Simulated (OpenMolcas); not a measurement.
## Single-point calculation of C6HF5 (charge +1) (part 1 of 3)

C6HF5 (pentafluorobenzene), charge +1, multiplicity 2, computed with CASPT2/ANO-S-VDZP (OpenMolcas 26.06).

The geometry is that of the parent species in another charge or spin state. The geometry comes from this level: GFN2-xTB.

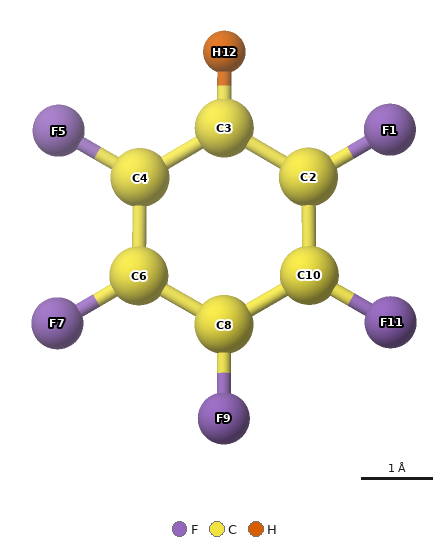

**Figure 1.** The structure as given in the input (ball-and-stick view, seen on its broad side; atoms are numbered from 1 in the order of the input).

## Input
```
&GATEWAY
  Coord
  12
  angstrom
  F        2.059940      -1.783320       0.026950
  C        1.057760      -0.904300       0.008260
  C        1.224890       0.304260      -0.644210
  C        0.180750       1.211850      -0.659920
  F        0.335450       2.378050      -1.286950
  C       -1.028220       0.925660      -0.030830
  F       -2.030790       1.803720      -0.048620
  C       -1.184490      -0.294350       0.623290
  F       -2.335770      -0.579470       1.228070
  C       -0.140730      -1.216030       0.645740
  F       -0.295270      -2.382050       1.272470
  H        2.156480       0.535980      -1.134240
  Basis=ANO-S-VDZP
  Group=NoSym
  RICD

&SEWARD

&RASSCF
  FileOrb=$CurrDir/step2.RasOrb
  Spin=2
  Nactel=5 0 0
  Inactive=38
  Ras2=6
  OrbListing=Nothing
  OrbAppear=Compact

&CASPT2
  Imaginary=0.2
```

Launch command:
```bash
export MOLCAS_MEM=1860
pymolcas step4.input > step4.log
```

## What the program printed
```
--- Start Module: gateway ---

                                              &GATEWAY

                       available to each process: 1.9 GB of memory, 1 thread

++    Symmetry information:
      ---------------------

                    Character Table for C1

                             E
                    a        1  x, y, xy, Rz, z, xz, Ry, yz, Rx, I
--

++    Basis set information:
      ----------------------

      Basis set label: F.ANO-S...3S2P1D.

      Electronic valence basis set:
      ------------------
      Associated Effective Charge   9.000000 au
      Associated Actual Charge      9.000000 au
      Nuclear Model: Point charge

      Shell  nPrim  nBasis  Cartesian Spherical Contaminant
         s      10       3        X
         p       6       2        X
         d       3       1                 X

      Basis set label: C.ANO-S...3S2P1D.

      Electronic valence basis set:
      ------------------
      Associated Effective Charge   6.000000 au
      Associated Actual Charge      6.000000 au
      Nuclear Model: Point charge

      Shell  nPrim  nBasis  Cartesian Spherical Contaminant
         s      10       3        X
         p       6       2        X
         d       3       1                 X

      Basis set label: F.ANO-S...3S2P1D.

      Electronic valence basis set:
      ------------------
      Associated Effective Charge   9.000000 au
      Associated Actual Charge      9.000000 au
      Nuclear Model: Point charge

      Shell  nPrim  nBasis  Cartesian Spherical Contaminant
         s      10       3        X
         p       6       2        X
         d       3       1                 X

      Basis set label: C.ANO-S...3S2P1D.

      Electronic valence basis set:
      ------------------
      Associated Effective Charge   6.000000 au
      Associated Actual Charge      6.000000 au
      Nuclear Model: Point charge

      Shell  nPrim  nBasis  Cartesian Spherical Contaminant
         s      10       3        X
         p       6       2        X
         d       3       1                 X

      Basis set label: F.ANO-S...3S2P1D.

      Electronic valence basis set:
      ------------------
      Associated Effective Charge   9.000000 au
      Associated Actual Charge      9.000000 au
      Nuclear Model: Point charge

      Shell  nPrim  nBasis  Cartesian Spherical Contaminant
         s      10       3        X
         p       6       2        X
         d       3       1                 X

      Basis set label: C.ANO-S...3S2P1D.

      Electronic valence basis set:
      ------------------
      Associated Effective Charge   6.000000 au
      Associated Actual Charge      6.000000 au
      Nuclear Model: Point charge

      Shell  nPrim  nBasis  Cartesian Spherical Contaminant
         s      10       3        X
         p       6       2        X
         d       3       1                 X

      Basis set label: F.ANO-S...3S2P1D.

      Electronic valence basis set:
      ------------------
      Associated Effective Charge   9.000000 au
      Associated Actual Charge      9.000000 au
      Nuclear Model: Point charge

      Shell  nPrim  nBasis  Cartesian Spherical Contaminant
         s      10       3        X
         p       6       2        X
         d       3       1                 X

      Basis set label: C.ANO-S...3S2P1D.

      Electronic valence basis set:
      ------------------
      Associated Effective Charge   6.000000 au
      Associated Actual Charge      6.000000 au
      Nuclear Model: Point charge

      Shell  nPrim  nBasis  Cartesian Spherical Contaminant
         s      10       3        X
         p       6       2        X
         d       3       1                 X

      Basis set label: F.ANO-S...3S2P1D.

      Electronic valence basis set:
      ------------------
      Associated Effective Charge   9.000000 au
      Associated Actual Charge      9.000000 au
      Nuclear Model: Point charge

      Shell  nPrim  nBasis  Cartesian Spherical Contaminant
         s      10       3        X
         p       6       2        X
         d       3       1                 X

      Basis set label: H.ANO-S...2S1P.

      Electronic valence basis set:
      ------------------
      Associated Effective Charge   1.000000 au
      Associated Actual Charge      1.000000 au
      Nuclear Model: Point charge

      Shell  nPrim  nBasis  Cartesian Spherical Contaminant
         s       7       2        X
         p       3       1        X
--

++    Molecular structure info:
      -------------------------

                    ************************************************
                    **** Cartesian Coordinates / bohr, angstrom ****
                    ************************************************

     Center  Label                x              y              z                     x              y              z
        1      F1               3.892722      -3.369986       0.050928              2.059940      -1.783320       0.026950
        2      C2               1.998877      -1.708879       0.015609              1.057760      -0.904300       0.008260
        3      C3               2.314707       0.574968      -1.217380              1.224890       0.304260      -0.644210
        4      C4               0.341568       2.290065      -1.247068              0.180750       1.211850      -0.659920
        5      F5               0.633909       4.493863      -2.431983              0.335450       2.378050      -1.286950
        6      C6              -1.943054       1.749244      -0.058260             -1.028220       0.925660      -0.030830
        7      F7              -3.837637       3.408537      -0.091878             -2.030790       1.803720      -0.048620
        8      C8              -2.238362      -0.556241       1.177847             -1.184490      -0.294350       0.623290
        9      F9              -4.413966      -1.095040       2.320716             -2.335770      -0.579470       1.228070
       10      C10             -0.265941      -2.297964       1.220272             -0.140730      -1.216030       0.645740
       11      F11             -0.557979      -4.501422       2.404620             -0.295270      -2.382050       1.272470
       12      H12              4.075157       1.012855      -2.143403              2.156480       0.535980      -1.134240

                    ***************************************
                    *    InterNuclear Distances / bohr    *
                    ***************************************

               1 F1            2 C2            3 C3            4 C4            5 F5            6 C6
    1 F1       0.000000
    2 C2       2.519360        0.000000
    3 C3       4.434118        2.614569        0.000000
    4 C4       6.806737        4.509166        2.614520        0.000000
    5 F5       8.867065        6.806457        4.433743        2.519169        0.000000
    6 C6       7.763680        5.244320        4.566291        2.631587        4.450644        0.000000
    7 F7      10.282375        7.763014        6.866382        4.477856        5.162242        2.518695
    8 C8       6.839394        4.542418        5.267559        4.542874        6.839910        2.632571
    9 F9       8.906648        6.842139        7.783449        6.841280        8.905336        4.455881
   10 C10      4.450964        2.632040        4.566796        5.244696        7.763865        4.563687
   11 F11      5.160306        4.476961        6.865927        7.763266       10.282436        6.859667
   12 H12      4.904862        4.047235        2.036774        4.046525        4.903354        6.411626

               7 F7            8 C8            9 F9           10 C10          11 F11          12 H12
    7 F7       0.000000
    8 C8       4.459747        0.000000
    9 F9       5.141495        2.515890        0.000000
   10 C10      6.858782        2.631699        4.456917        0.000000
   11 F11      8.919423        4.460169        5.145786        2.518570        0.000000
   12 H12      8.518236        7.304333        9.820223        6.412563        8.518082        0.000000

                    *******************************************
                    *    InterNuclear Distances / angstrom    *
                    *******************************************

               1 F1            2 C2            3 C3            4 C4            5 F5            6 C6
    1 F1       0.000000
    2 C2       1.333188        0.000000
    3 C3       2.346434        1.383570        0.000000
    4 C4       3.601970        2.386148        1.383544        0.000000
    5 F5       4.692249        3.601822        2.346236        1.333087        0.000000
    6 C6       4.108363        2.775175        2.416377        1.392576        2.355179        0.000000
    7 F7       5.441198        4.108010        3.633533        2.369579        2.731741        1.332836
    8 C8       3.619251        2.403744        2.787472        2.403986        3.619524        1.393096
    9 F9       4.713195        3.620704        4.118824        3.620250        4.712501        2.357951
   10 C10      2.355349        1.392815        2.416645        2.775374        4.108461        2.414999
   11 F11      2.730716        2.369106        3.633292        4.108144        5.441231        3.629980
   12 H12      2.595541        2.141705        1.077814        2.141329        2.594743        3.392886

               7 F7            8 C8            9 F9           10 C10          11 F11          12 H12
    7 F7       0.000000
    8 C8       2.359997        0.000000
    9 F9       2.720762        1.331352        0.000000
   10 C10      3.629511        1.392635        2.358499        0.000000
   11 F11      4.719955        2.360220        2.723033        1.332770        0.000000
   12 H12      4.507656        3.865287        5.196638        3.393382        4.507575        0.000000

                    **************************************
                    *    Valence Bond Angles / degree    *
                    **************************************
                          Atom centers                 Phi
                      1 F1       2 C2       3 C3       119.46
                      1 F1       2 C2      10 C10      119.53
                      3 C3       2 C2      10 C10      121.02
                      2 C2       3 C3       4 C4       119.16
                      2 C2       3 C3      12 H12      120.44
                      4 C4       3 C3      12 H12      120.40
                      3 C3       4 C4       5 F5       119.45
                      3 C3       4 C4       6 C6       121.01
                      5 F5       4 C4       6 C6       119.54
                      4 C4       6 C6       7 F7       120.77
                      4 C4       6 C6       8 C8       119.31
                      7 F7       6 C6       8 C8       119.92
                      6 C6       8 C8       9 F9       119.86
                      6 C6       8 C8      10 C10      120.20
                      9 F9       8 C8      10 C10      119.94
                      2 C2      10 C10      8 C8       119.30
                      2 C2      10 C10     11 F11      120.72
                      8 C8      10 C10     11 F11      119.98

           ***************************************************************
           *              Valence Dihedral Angles / degree               *
           ***************************************************************
                    Atom centers                       Phi1     Phi2     Theta
           1 F1       2 C2       3 C3       4 C4        119.46   119.16   179.99
           1 F1       2 C2       3 C3      12 H12       119.46   120.44     0.00
          10 C10      2 C2       3 C3      12 H12       121.02   120.44   179.98
           1 F1       2 C2      10 C10      8 C8        119.53   119.30   180.00
           1 F1       2 C2      10 C10     11 F11       119.53   120.72    -0.02
           3 C3       2 C2      10 C10      8 C8        121.02   119.30     0.02
           3 C3       2 C2      10 C10     11 F11       121.02   120.72   180.00
           4 C4       3 C3       2 C2      10 C10       119.16   121.02    -0.03
           2 C2       3 C3       4 C4       5 F5        119.16   119.45  -180.00
           2 C2       3 C3       4 C4       6 C6        119.16   121.01     0.02
           5 F5       4 C4       3 C3      12 H12       119.45   120.40    -0.01
           6 C6       4 C4       3 C3      12 H12       121.01   120.40  -179.99
           3 C3       4 C4       6 C6       7 F7        121.01   120.77   179.98
           3 C3       4 C4       6 C6       8 C8        121.01   119.31     0.00
           5 F5       4 C4       6 C6       7 F7        119.54   120.77    -0.01
           5 F5       4 C4       6 C6       8 C8        119.54   119.31  -179.98
           4 C4       6 C6       8 C8       9 F9        119.31   119.86  -179.98
           4 C4       6 C6       8 C8      10 C10       119.31   120.20    -0.01
           7 F7       6 C6       8 C8       9 F9        119.92   119.86     0.04
           7 F7       6 C6       8 C8      10 C10       119.92   120.20  -179.99
           6 C6       8 C8      10 C10     11 F11       120.20   119.98  -179.98
           9 F9       8 C8      10 C10     11 F11       119.94   119.98    -0.01
           2 C2      10 C10      8 C8       6 C6        119.30   120.20     0.00
           2 C2      10 C10      8 C8       9 F9        119.30   119.94   179.97
--

            Nuclear Potential Energy            622.73548225 au

--- Stop Module: gateway /rc=_RC_ALL_IS_WELL_ ---

--- Start Module: seward ---

                                              &SEWARD

                       available to each process: 1.9 GB of memory, 1 thread
```

The OpenMolcas run behind this (12 atoms in its input) needed 2.5 min on one thread of Arm Neoverse V2. The host was shared, so the time is rough.
